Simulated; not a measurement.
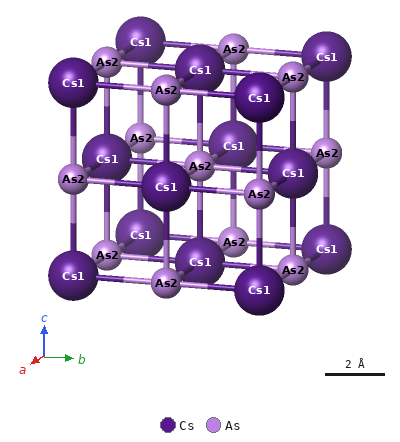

*The starting structure (ball-and-stick view of the cell 4 times as large as that of the calculation, set on its symmetry axes, seen slightly off an axis; atoms are numbered from 1 in the order of the input).*

Near neighbours in the crystal (not all of them lie inside the picture): Cs has 6 As at 3.35 Å; As has 6 Cs at 3.35 Å.

**Geometry relaxation, with input and output: CsAs**

CsAs (Fm-3m, 2 atoms in the cell), computed with DFT with r2SCAN, PAW plane waves, no spin polarisation.

The structure is a generated one, with these elements put on the sites of a known structure type; it need not be a known phase. Figures and captions count atoms from 1; the log counts them from 0 in places.

What the program printed:
```
Warning: output.stress: scf.convergence.dr2_threshold = 1e-7 eV (the SCF's general default) is looser than the 2e-10 eV advised for a printed stress (1e-10 eV for each atom of the cell: 2). What an SCF threshold leaves in a stress goes as its square root, and in the free energy as the threshold itself, and one threshold admits the most on a small cell: of the crystals measured, under no hybrid functional and no lock of the moments, on runs that ended without the residual-converged pass, on stresses that held no estimate of that error, the worst erred by over 100 MPa in a component at 1e-7 eV an atom and by under 5 at 1e-10. Every solve of this run answers to scf.convergence.dr2_threshold, and the tensor of one is reported: a single SCF on the reported geometry and on this run's grids (its basis.xc_grid and basis.ecutrho_ratio typed), with scf.convergence.dr2_threshold at 2e-10 eV or tighter, prints it and tightens no other solve. Else set scf.convergence.dr2_threshold to 2e-10 eV or tighter. The threshold is an SCF's pass mark: one that does not reach it within its budget of iterations ends unconverged, or closes short of it on a stop that the run arms, and scf.convergence.dr2_threshold's page says what that costs each kind of run
Engine: dft, aarch64-unknown-linux-gnu
Pseudopotentials: kind: paw
Pseudopotential: Cs, paw, valence charge 9, recommended cutoff 500 eV (meta_gga), Cs.paw
Pseudopotential: As, paw, valence charge 15, recommended cutoff 500 eV (meta_gga), As.paw
Functional definition: r2SCAN
  parameter k0 = 0.174
  parameter k1 = 0.065
  parameter a1 = 4.9479
  exchange = r2scan_x(k0 = k0, k1 = k1, a1 = a1)
  correlation = r2scan_c
Crystal: 2 atoms, lattice volume = 75.305 Å³
Basis set: ecut = 500 eV, 1917 PW (Γ), exchange–correlation on 144×144×144 points (64 copies of the dense FFT grid, shifted against one another)
Bands: 16, of which v1, the nominal top of the filled ones, is band 12 counted from 1 (11 counted from 0)
Symmetry: 48 space group operations
Space group: Fm-3m (ITA 225), of the structure as read, at distance tolerance 1.3e-3 Å
k-points: 35 of 729
Non-local potential: Cs, projectors of the file, l = 0: 3, l = 1: 2, l = 2: 2, l = 3: 2
Non-local potential: As, projectors of the file, l = 0: 2, l = 1: 2, l = 2: 3, l = 3: 1
PAW form: soft (Blöchl's): semilocal exchange-correlation on the pseudo side does not see the compensation charge
PAW frozen core: Cs, regenerated for the run's functional (the file was generated under x = pbe(κ = 0.804, μ = 0.2195149727645171), c = pbe(β = 0.06672455060314922))
PAW frozen core: As, regenerated for the run's functional (the file was generated under x = pbe(κ = 0.804, μ = 0.2195149727645171), c = pbe(β = 0.06672455060314922))
PAW one-centre angular grid: Cs, 302 points (default); XC on 160 Gauss nodes
PAW one-centre angular grid: As, 590 points (default); XC on 160 Gauss nodes
Initial density: read from a saved state, or passed on in memory by an earlier SCF of this step, an earlier step, the calling program or the single point that the run made first
Initial wavefunctions: pseudopotential atomic-orbital guess
Functional: x = r2scan, c = r2scan; τ floored in thin density (d = 2e-4 eV/Å³)
iter 1 solved again at ethr=8.94e-6 eV; its pass at ethr=3.10e-3 eV (dr2=2.15e-3 eV) is discarded
SCF iter   1: F=-10549.173679 eV  HF=-10549.173939 eV  |F-HF|=2.60e-4  |Δ(HF+E_count)|=         —  Δρ=1.03e-3  dr2=1.31e-3  dr2_τ=6.49e-5  ethr=8.94e-6  ⟨swp⟩=2.0  Hψ=4381  notcnv=0
preconditioner: auto → LDOS  [metal: Δε(μ)=0.029 eV  Ē_g=10.334 eV  σ=0.086 eV  W_gap=0.18  n_scr=14 (ndim 8)  ℏωp=14.8 eV  f_vac=0.029  D(μ)=3.60/eV (n_scr^D=26)  β→1.0]
SCF iter   2: F=-10549.174040 eV  HF=-10549.174208 eV  |F-HF|=1.68e-4  |Δ(HF+E_count)|=   2.69e-4  Δρ=4.39e-4  dr2=3.37e-4  dr2_τ=1.37e-6  ethr=5.46e-6  ⟨swp⟩=2.1  Hψ=802  notcnv=0
SCF iter   3: F=-10549.174153 eV  HF=-10549.174193 eV  |F-HF|=4.07e-5  |Δ(HF+E_count)|=   1.53e-5  Δρ=1.39e-4  dr2=4.48e-5  dr2_τ=1.93e-7  ethr=1.41e-6  ⟨swp⟩=2.1  Hψ=905  notcnv=0
SCF iter   4: F=-10549.174174 eV  HF=-10549.174179 eV  |F-HF|=4.74e-6  |Δ(HF+E_count)|=   1.45e-5  Δρ=6.02e-5  dr2=2.52e-6  dr2_τ=6.83e-8  ethr=1.87e-7  ⟨swp⟩=2.0  Hψ=975  notcnv=0
SCF iter   5: F=-10549.174178 eV  HF=-10549.174177 eV  |F-HF|=5.72e-7  |Δ(HF+E_count)|=   1.60e-6  Δρ=3.05e-5  dr2=8.74e-7  dr2_τ=1.50e-8  ethr=1.05e-8  ⟨swp⟩=2.0  Hψ=979  notcnv=0
SCF iter   6: F=-10549.174178 eV  HF=-10549.174178 eV  |F-HF|=2.06e-8  |Δ(HF+E_count)|=   1.21e-6  Δρ=6.34e-6  dr2=4.02e-8  dr2_τ=7.44e-10  ethr=4.17e-10  ⟨swp⟩=7.6  Hψ=3929  notcnv=0
SCF 1 converged in 6 iterations: F = -10549.174178 eV  dr2 = 4.02e-8
  greatest PAW one-centre occupation: 0.999 electrons in one spin orbital (limit 2), on the As atom at site 1 (counted from 0), in its partial waves of l = 2
relax step   1: F+E_penalty+E_count = -10549.17417834 eV  Δ(F+E_penalty+E_count) = +0.000e0 eV  max|allowed force component| = 3.747e-30 eV/Å  Δτ_max = 0.0000 Å  (6 SCF iters, accepted)
Initial density: handed on by an earlier stage of this run
Initial wavefunctions: those handed on with the density
iter 1 solved again at ethr=1.67e-10 eV; its pass at ethr=3.10e-3 eV (dr2=4.02e-8 eV) is discarded
SCF iter   1: F=-10549.174178 eV  HF=-10549.174178 eV  |F-HF|=2.06e-8  |Δ(HF+E_count)|=         —  Δρ=6.34e-6  dr2=4.02e-8  dr2_τ=7.44e-10  ethr=1.67e-10  ⟨swp⟩=1.0  Hψ=3171  notcnv=0
preconditioner: auto → LDOS  [metal: Δε(μ)=0.028 eV  Ē_g=10.340 eV  σ=0.086 eV  W_gap=0.18  n_scr=14 (ndim 8)  ℏωp=14.8 eV  f_vac=0.033  D(μ)=3.60/eV (n_scr^D=26)  β→1.0]
SCF iter   2: F=-10549.174178 eV  HF=-10549.174178 eV  |F-HF|=1.84e-9  |Δ(HF+E_count)|=   4.54e-8  Δρ=2.87e-6  dr2=7.53e-9  dr2_τ=1.10e-10  ethr=1.67e-10  ⟨swp⟩=8.0  Hψ=3117  notcnv=0
SCF 2 converged in 2 iterations: F = -10549.174178 eV  dr2 = 7.53e-9
SCF converged after 2 iterations
Free energy (F): -10549.174178 eV
Harris-Foulkes:  -10549.174178 eV  (|F-HF|=1.84e-9)
Internal energy: -10549.160919 eV  (E = F + TS)
E sigma→0 (E₀):  -10549.167549 eV
Entropy (-TS):   -0.013259 eV (-6.630 meV/atom)
Fermi energy:    5.606815 eV
--- Per-component energies (eV) ---
  E_band       = -333.071958
  E_kinetic    = 247.113088
  E_local      = -2378.260950  (includes V_loc(G=0)·N_el)
  E_nonlocal   = -641.296386
  E_hartree    = 1223.973399
  E_xc         = -236.464813
  E_vxc        = -221.739930  (∫ρ·V_xc dr)
  E_paw        = -6939.931252  (= ΣΔE_a)
  E_vpaw       = 202.134009  (= ΣTr[D̂ρ^β])
  E_aug_tail   = -0.000006  (compensation charges beyond the density's cutoff)
  E_vtau       = 11.031523  (kinetic-family band-sum trace: ∫τ·v_τ [+ j·A + Jᵃ·Aᵃ] dr)
  E_ewald      = -1822.886471
  E_core_change = -1.407529  (= ΣΔE_core)
  E_smearing   = -0.013259  (= −TS)
  E_closure    = 0.000000  (closes the sum)
  Σ components = -10549.174178   (vs F -10549.174178, Δ=0.00e0)
--- Forces (eV/Å), atoms counted from 1 ---
  atom   1  Cs    -0.00000000     0.00000000     0.00000000
  atom   2  As     0.00000000     0.00000000    -0.00000000
  max |Σ_I F_I| component: 2.14e-30 eV/Å
--- Stress (GPa, compression-positive) ---
        3.482913      -0.000000       0.000000
        0.000000       3.482913       0.000000
        0.000000       0.000000       3.482913
  P = ⅓ Tr σ = 3.4829 GPa (34.829 kbar)
--- Band table (eV; the first three rows and the last of 35) ---
  k-point 0: bands = ["-29.7258", "-29.7258", "-29.7225", "-29.7225", "-29.7225", "-16.1088", "-4.1250", "-2.4705", "-2.4705", "-2.4705", "6.0972", "6.0972", "6.0972", "10.1283", "10.2298", "10.2298"]
  k-point 1: bands = ["-29.7258", "-29.7258", "-29.7225", "-29.7225", "-29.7225", "-16.1006", "-4.2761", "-2.4728", "-2.4728", "-2.3088", "5.7543", "5.9221", "5.9221", "10.1743", "10.4178", "10.4178"]
  k-point 2: bands = ["-29.7258", "-29.7258", "-29.7225", "-29.7225", "-29.7225", "-16.0796", "-4.5801", "-2.4785", "-2.4785", "-1.9756", "5.0749", "5.5447", "5.5447", "10.2359", "10.9547", "10.9547"]
  k-point 34: bands = ["-29.7259", "-29.7258", "-29.7225", "-29.7225", "-29.7224", "-16.0180", "-4.5108", "-2.9365", "-2.9283", "-2.0310", "4.9026", "5.6746", "5.8002", "10.1848", "11.0586", "13.0956"]
--- Relaxed structure (1 steps of the walk, 1 accepted, 0 SCFs on fresh bases) ---
  F+E_penalty+E_count = -10549.17417834 eV   max|allowed force component| = 3.747e-30 eV/Å
  atoms:
    - { symbol: Cs, position: [0.0, 0.0, 0.0] }
    - { symbol: As, position: [0.5, 0.5, 0.5] }
--- Löwdin populations: 2 sites ---
  site symbol       q [e]
     0     Cs      8.1603
     1     As     15.7190
  spilling = 0.005027 (of n_electrons = 24.000000)
--- Bader charges: 2 sites ---
  site symbol  charge [e]  shift [e]
     0     Cs      0.6505     0.0000
     1     As     -0.6505     0.0000
  estimated error of the sums over rays = 1.7e-4 e
```

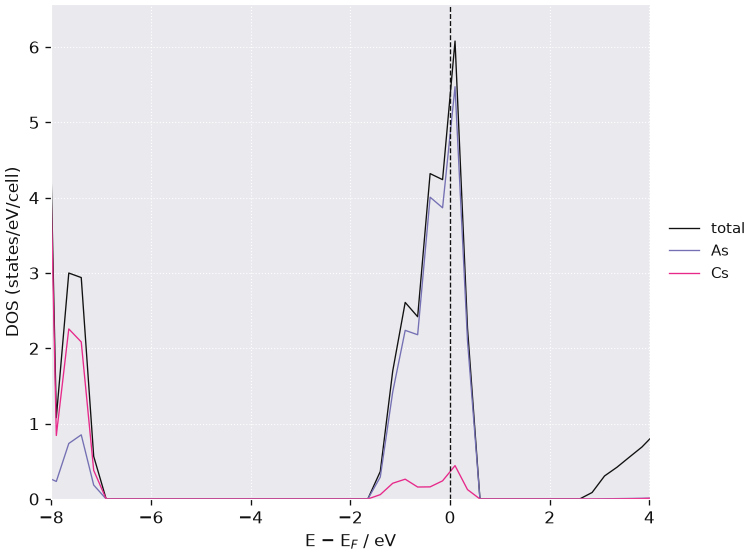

*Density of states (projected on Löwdin-orthogonalised atomic shells), with energies from the Fermi level.*

There are states at the Fermi level: a metal at this level of theory.

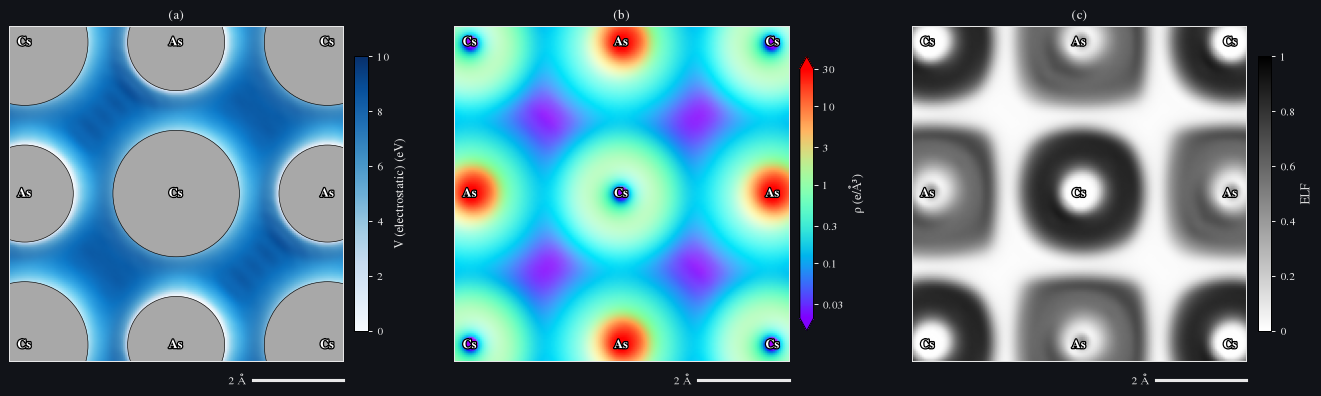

*(a) electrostatic potential (local pseudopotential plus Hartree) felt by an electron; (b) valence pseudo-density; (c) electron localisation function on the (001) plane of the conventional cell. Grey discs, where drawn, cover atomic cores.*

The plane passes through Cs and As nuclei. Cs–As (3.35 Å): the density is about 0.13 e/Å³ at the midpoint; the ELF peaks at about 0.70 in the valence shell of As, 1.0 Å from its nucleus, and drops to about 0.15 between the two atoms; no shared pair; the contact is polar. Away from the nuclei the density in this plane falls to 0.03 e/Å³ at its lowest. The strong features right at Cs lie inside the PAW spheres (semicore, d or f shells) and say nothing about bonding. Outside the cores the potential energy rises away from the atoms and is highest about 2.0 Å from the nearest atoms; outside the discs it spans about 9 eV, and its zero is arbitrary. In a PAW calculation such maps are meaningful between the atoms, not at the nuclei.

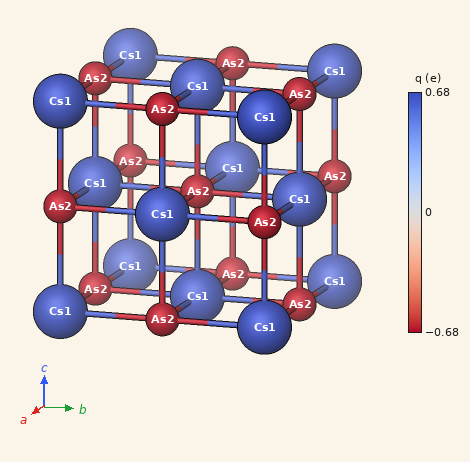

*Bader charges, as the colour of each atom (ball-and-stick view of the cell 4 times as large as that of the calculation, set on its symmetry axes, seen slightly off an axis; atoms are numbered from 1 in the order of the input).*

By element: Cs +0.65 and As −0.65 e.

The run was set up as follows.

The input:
```yaml
crystal:
  lattice:
    - [0.0, 3.351692, 3.351692]
    - [3.351692, 0.0, 3.351692]
    - [3.351692, 3.351692, 0.0]
  atoms:
    - { symbol: Cs, position: [0.0, 0.0, 0.0] }
    - { symbol: As, position: [0.5, 0.5, 0.5] }
  symmetry: { tolerance: 0.0003 }
kpoints:
  mp_grid: { grid: [9, 9, 9], shift: [0, 0, 0] }
magnetization:
  spin_polarized: false
scf:
  occupations: { method: gaussian, width: 0.0858 }
  lower_state_search: "off"
hamiltonian:
  pseudopotentials: { kind: paw }
  xc: r2scan
basis:
  ecutwfc: 500
  fft_grid_basis: typed
relax:
  max_steps: 80
  f_tol: 0.03
output:
  forces: true
  stress: true
  eigenvalues: true
  bader: true
  populations: true
  elf: true
  write_potential: true
  volumetric_format: npy
  dos:
    e_range: [-12, 8]
    de: 0.05
    projected: { site_lists: { As: [As], Cs: [Cs] } }
  write_density: true
checkpoint:
  read: saved_state
```

Launched with:
```bash
dft run input.yaml --threads 2 --pin off --max-ram 3584MiB --backend cpu --events-out ev --progress --plain --runs-dir out
```

Summary:

- outcome: converged
- space group (tolerance 0.01 Å): Fm-3m (225)
- electrons treated: 24
- free energy: −10549.1742 eV
- Fermi energy: 5.607 eV
- pressure: 3.48 GPa
- final volume: 75.30 Å³
- electronic character: metal
- largest force (length of the vector): under 0.001 eV/Å
- hardware: 2 threads of Arm Neoverse V2, 24 GiB of memory available, shared host
- wall time: 10 s (CPU time 21 s)
- peak memory: 0.62 GiB

Notes:

The input already met the tolerances, so nothing moved. The program warns: the SCF threshold is looser than advised for the printed stress.

Remarks:

The program warns: the SCF threshold is looser than advised for the printed stress.
